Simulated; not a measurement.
A series of calculations on CH$_{8}$OSSi$_{2}$

### Relaxation

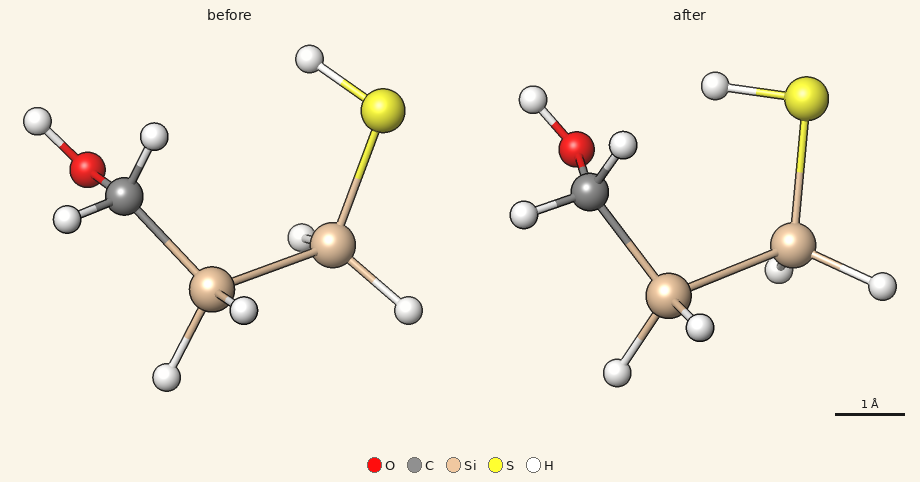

The structure of CH₈OSSi₂ before (left) and after (right) a relaxation, at one scale.

Style: ball-and-stick. Shown at a tilt.

The run was meant to prepare an end point of a later path (torsion) calculation, from a guessed geometry; whether the relaxed structure still is that end point isn't judged here.

These are results of RKS PBE0/def2-SVP, not measurements.

Input file:
```yaml
crystal:
  periodic: [false, false, false]
  atoms:
    - { symbol: O, position_ang: [-1.2618, 0.6562, 1.5178] }
    - { symbol: C, position_ang: [0.1023, 0.7458, 1.3098] }
    - { symbol: Si, position_ang: [0.8609, -0.7234, 0.4625] }
    - { symbol: Si, position_ang: [-0.0403, -1.0262, -1.5716] }
    - { symbol: S, position_ang: [-0.1421, 0.7799, -2.7239] }
    - { symbol: H, position_ang: [-1.5547, 1.4933, 2.0405] }
    - { symbol: H, position_ang: [0.3497, 1.6565, 0.7382] }
    - { symbol: H, position_ang: [0.6029, 0.8918, 2.2908] }
    - { symbol: H, position_ang: [0.7698, -1.9266, 1.3687] }
    - { symbol: H, position_ang: [2.3545, -0.4651, 0.3298] }
    - { symbol: H, position_ang: [-1.5304, -1.4984, -1.4091] }
    - { symbol: H, position_ang: [0.6498, -2.0447, -2.3416] }
    - { symbol: H, position_ang: [-1.1402, 1.426, -1.9971] }
basis:
  gaussian: { orbitals: def2-SVP }
hamiltonian:
  xc: pbe0
relax:
  f_tol: 0.015
  max_steps: 40
```

Command:
```bash
dft run input.yaml --threads 2 --pin off --max-ram 3072MiB --backend cpu --events-out ev --progress --plain --runs-dir out
```

> Summarise the run.

The atom that moves furthest after the best rigid fit is H13 (0.88 Å). By element the largest moves are H 0.88 Å, S 0.64 Å, O 0.52 Å, C 0.17 Å, Si 0.11 Å. Near-neighbour distances that change, for instance: Si3–Si4 2.245 → 2.354 Å, Si4–H11 1.572 → 1.496 Å, O1–H6 1.029 → 0.964 Å, C2–Si3 1.858 → 1.907 Å. Among the angles between lasting bonds that change: Si4–S5–H13 98.3° → 91.4°, S5–Si4–H11 105.3° → 112.2°, O1–C2–Si3 114.8° → 108.1°. Among other motions, groups turn about Si3–Si4 by about 30°, Si4–S5 by about 25°. After 18 geometry steps the energy has fallen by 11.2 kcal/mol. The largest force component goes from 2.5 to 0.0098 eV/Å.

### Relaxation

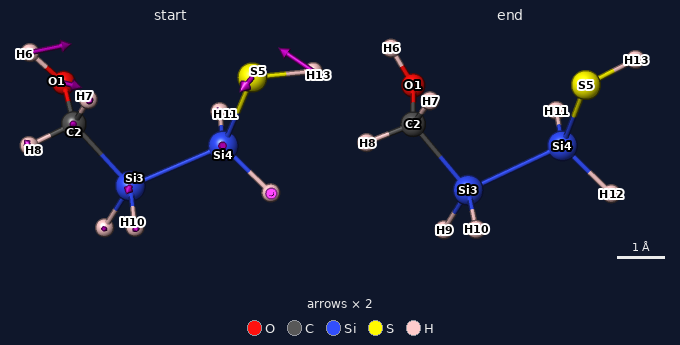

The structure of CH$_{8}$OSSi$_{2}$ before (left) and after (right) a relaxation, at one scale. The purple arrows give the displacements, magnified 2 times.

The picture is a ball-and-stick view, seen face on.

The run was meant to prepare an end point of a later path (torsion) calculation, from a guessed geometry; whether the relaxed structure still is that end point isn't judged here.

The calculation used RKS PBE0/def2-SVP. Settings: no spin polarisation; force threshold 0.015 eV/Å; at most 40 steps.

Q: Summarise the run.

A: Over 10 accepted moves (13 points after the start) the energy falls by 0.441 eV. Largest force component: 2.5 eV/Å at the start, 0.0079 eV/Å at the end. The line search rejected the trial steps at points 3, 8, 12 of the run, counted from 0. The forces were under the threshold at step 11 (counted from 0), but the run went on from there. The largest move after the best rigid fit is that of H6, 0.48 Å. By element the largest moves are H 0.48 Å, S 0.25 Å, O 0.22 Å, Si 0.12 Å, C 0.07 Å. Among the contacts that change: Si3–Si4 2.245 → 2.344 Å, Si4–H11 1.572 → 1.494 Å, O1–H6 1.029 → 0.963 Å, Si4–H12 1.451 → 1.497 Å. Among the angles between lasting bonds that change: Si3–Si4–S5 113.1° → 104.6°, O1–C2–Si3 114.8° → 106.8°, S5–Si4–H11 105.3° → 110.8°.

### Path

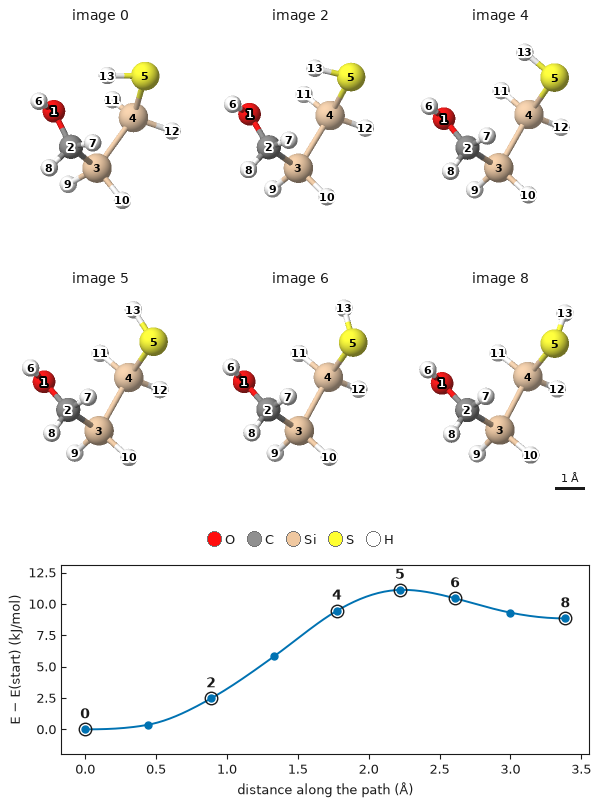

A nudged-elastic-band calculation for CH8OSSi2. Images are numbered from 0 (start) to 8 (end). Style: ball-and-stick. Shown from a free direction.

Theory: RKS PBE0/def2-SVP. Settings: 7 movable images; climbing image; force threshold 0.05 eV/Å; iteration limit 49; starting path through a guess of the saddle point.

Q: Read off the barrier and say what moves.

A: The energy climbs by 11.1 kJ/mol to image 5 and then falls by 2.3 kJ/mol, so the end point sits at +8.8 kJ/mol. The motion is a rotation about the Si4–S5 bond by about 125°, with a turn of about 30° about Si3–Si4. No bond forms or breaks between the ends. Bond angles that change up to the highest image, for instance: S5–Si4–H11 112.2° → 107.8°, S5–Si4–H12 106.0° → 109.6°. The band converged in 8 iterations, with a climbing image at the top. At the top, the vibrational analysis gives one imaginary mode (169i cm⁻¹), as a transition state must have.

Wall times: PBE0/def2-SVP relaxation (2 runs, 13 atoms), 54 to 74 s each; PBE0/def2-SVP vibrational analysis, 3.2 min; PBE0/def2-SVP path search (13 atoms), 3.7 min. They ran on 2 threads of Intel Xeon Platinum 8488C (Sapphire Rapids). The times give a sense of scale, and aren't a controlled comparison. The hosts were shared with other jobs. The program was a development build.
